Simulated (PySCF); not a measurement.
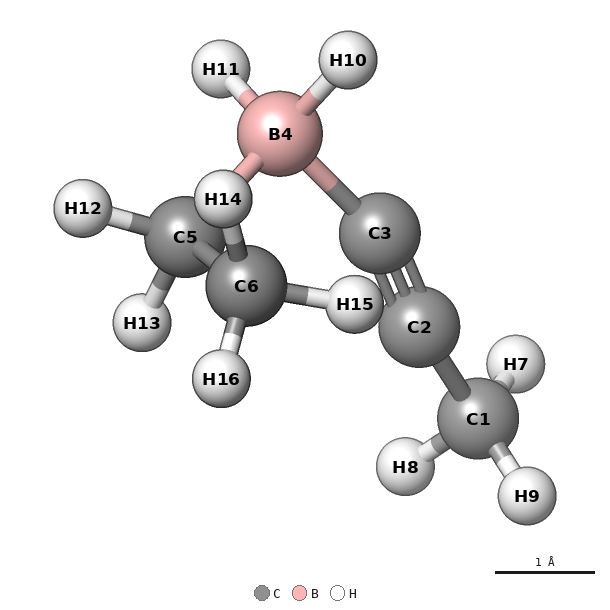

The view is orthographic, and the bar gives the scale. The species has charge −1 and is a spin singlet. Geometry: a frame of a GFN2-xTB molecular-dynamics simulation, not a minimum.

Reconstruct the coordinates (Å) as seen: x to the right, y up, z towards the viewer, origin at the mean of the atomic positions.

```xyz
16
C5H10B
C    1.67  -1.39  -2.24
C    1.07  -0.46  -1.22
C    0.67   0.49  -0.67
B   -0.35   1.50  -0.01
C   -1.31   0.45   0.87
C   -0.69  -0.04   2.22
H    2.05  -0.84  -3.04
H    0.93  -1.88  -2.79
H    2.17  -2.18  -1.76
H    0.34   2.25   0.67
H   -0.95   2.16  -1.01
H   -2.36   0.74   1.20
H   -1.75  -0.42   0.21
H   -0.93   0.84   2.94
H    0.41  -0.23   2.02
H   -0.95  -0.99   2.61
```

The PBE0/pcSseg-1 NMR shielding run behind this (16 atoms in its input) took 40 s on one thread (processor not recorded).
